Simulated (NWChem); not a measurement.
## Run report: TiO2, energy and gradient calculation

- system: TiO2
- method: PBE/cc-pVTZ, RKS (NWChem 7.3.0)

The run did not end well. The geometry comes from this level: PBE0-D4/def2-TZVP.

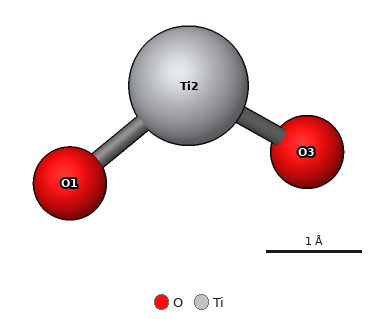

*The input geometry (ball-and-stick view, seen at a tilt; atoms are numbered from 1 in the order of the input). Sticks mark near contacts.*

**The input**
```
start o2ti
memory stack 880 mb heap 220 mb global 1100 mb
charge 0
geometry units au noautosym nocenter noautoz
  O      1.74043776     1.75517762     0.84017224
  Ti     0.25511303    -0.92974525     0.62663318
  O     -1.99573976    -0.82543237    -1.46680542
end
basis spherical bse
  * library cc-pVTZ
end
dft
  xc xpbe96 cpbe96
  grid fine
  convergence energy 1e-08
  maxiter 100
  mulliken
  print low
end
task dft gradient
```

Launched with:
```bash
nwchem o2ti.nw > o2ti.out
```

**Log**
```
Northwest Computational Chemistry Package (NWChem) 7.3.0
             --------------------------------------------------------

           Job information
           ---------------

    nwchem branch   = 7.3.0
    use scalapack   = T
    input           = o2ti.nw
    prefix          = o2ti.
    data base       = ./o2ti.db
    status          = startup
    nproc           =        1

           Memory information
           ------------------

    heap     =     28835840 doubles =      220.0 Mbytes
    stack    =    115343357 doubles =      880.0 Mbytes
    global   =    144179200 doubles =     1100.0 Mbytes (distinct from heap & stack)
    total    =    288358397 doubles =     2200.0 Mbytes
    verify   = yes
    hardfail = no

           Directory information
           ---------------------

  0 permanent = .
  0 scratch   = .

                                NWChem Input Module
                                -------------------

                             Geometry "geometry" -> ""
                             -------------------------

 Output coordinates in a.u. (scale by  1.000000000 to convert to a.u.)

  No.       Tag          Charge          X              Y              Z
 ---- ---------------- ---------- -------------- -------------- --------------
    1 O                    8.0000     1.74043776     1.75517762     0.84017224
    2 Ti                  22.0000     0.25511303    -0.92974525     0.62663318
    3 O                    8.0000    -1.99573976    -0.82543237    -1.46680542

      Atomic Mass
      -----------

      O                 15.994910
      Ti                45.948000

 Effective nuclear repulsion energy (a.u.)     127.0099191922

            Nuclear Dipole moment (a.u.)
            ----------------------------
        X                 Y               Z
 ---------------- ---------------- ----------------
     3.5700706600   -13.0164335000     8.7728645200

            XYZ format geometry
            -------------------
     3
 geometry
 O                     0.92100007     0.92880006     0.44460003
 Ti                    0.13500001    -0.49200003     0.33160002
 O                    -1.05610008    -0.43680003    -0.77620006

 ==============================================================================
                                internuclear distances
 ------------------------------------------------------------------------------
       center one      |      center two      | atomic units |       a.u.
 ------------------------------------------------------------------------------
    2 Ti               |   1 O                |     3.07581  |     3.07581
    3 O                |   2 Ti               |     3.07566  |     3.07566
 ------------------------------------------------------------------------------
                         number of included internuclear distances:          2
 ==============================================================================

 ==============================================================================
                                 internuclear angles
 ------------------------------------------------------------------------------
        center 1       |       center 2       |       center 3       |  degrees
 ------------------------------------------------------------------------------
    1 O                |   2 Ti               |   3 O                |   111.78
 ------------------------------------------------------------------------------
                            number of included internuclear angles:          1
 ==============================================================================

 Summary of "ao basis" -> "" (spherical)
 ------------------------------------------------------------------------------
       Tag                 Description            Shells   Functions and Types
 ---------------- ------------------------------  ------  ---------------------
 *                          cc-pVTZ                   on all atoms

  pbe96 is a nonlocal functional; adding pw91lda local functional.

                                 NWChem DFT Module
                                 -----------------

                      Basis "ao basis" -> "ao basis" (spherical)
                      -----
  [basis functions not shown]

 Summary of "ao basis" -> "ao basis" (spherical)
 ------------------------------------------------------------------------------
       Tag                 Description            Shells   Functions and Types
 ---------------- ------------------------------  ------  ---------------------
 O                          cc-pVTZ                 10       30   4s3p2d1f
 Ti                         cc-pVTZ                 20       68   7s6p4d2f1g

  Caching 1-el integrals
   Time after variat. SCF:     55.0

     ---------------------------------------------
      Total Density - Mulliken Population Analysis
     ---------------------------------------------

    Atom       Charge   Shell Charges
 -----------   ------   -------------------------------------------------------
    1 O    8     9.42   1.95  0.26  1.09  0.64  1.52  2.56  1.39  0.00  0.01  0.00
    2 Ti  22    19.16   2.00  2.00  2.00  0.03  0.09 -0.00  0.01  6.00  6.00  0.01 -0.12  0.21  0.02  0.74  0.04 -0.01  0.04  0.01  0.08  0.01
    3 O    8     9.42   1.95  0.26  1.09  0.64  1.52  2.56  1.39  0.00  0.01  0.00
   Time prior to 1st pass:     55.0

           Memory utilization after 1st SCF pass:
           Heap Space remaining (MW):        0.00                  12
          Stack Space remaining (MW):      115.34           115342580

   convergence    iter        energy       DeltaE   RMS-Dens  Diis-err    time
 ---------------- ----- ----------------- --------- --------- ---------  ------
 d= 0,ls=0.0,diis     1   -998.7997579051 -1.13D+03  1.72D-01  6.55D+00   112.2
 d= 0,ls=0.0,diis     2   -972.3900073091  2.64D+01  1.35D-01  2.44D+02   169.0
 d= 0,ls=0.0,diis     3   -986.5571752197 -1.42D+01  2.32D-02  1.38D+02   226.2
 d= 0,ls=0.0,diis     4   -987.9307008793 -1.37D+00  2.29D-03  1.42D+02   283.5
 d= 0,ls=0.0,diis     5   -987.5077711761  4.23D-01  5.90D-03  1.43D+02   340.7
 d= 0,ls=0.0,diis     6   -990.8229432488 -3.32D+00  1.80D-02  1.14D+02   397.9
 d= 0,ls=0.0,diis     7   -996.0355009983 -5.21D+00  1.99D-02  5.51D+01   455.1
```

**What the run reported**

| quantity | value |
| --- | --- |
| outcome | stopped at the time limit |
| hardware | 1 thread of Intel Xeon (Granite Rapids), 16 GiB of memory available, shared host |
| wall time | 8.1 min |
| peak memory | 0.18 GiB |

**What went wrong**

The run was cut off by its time limit, so the output is incomplete.
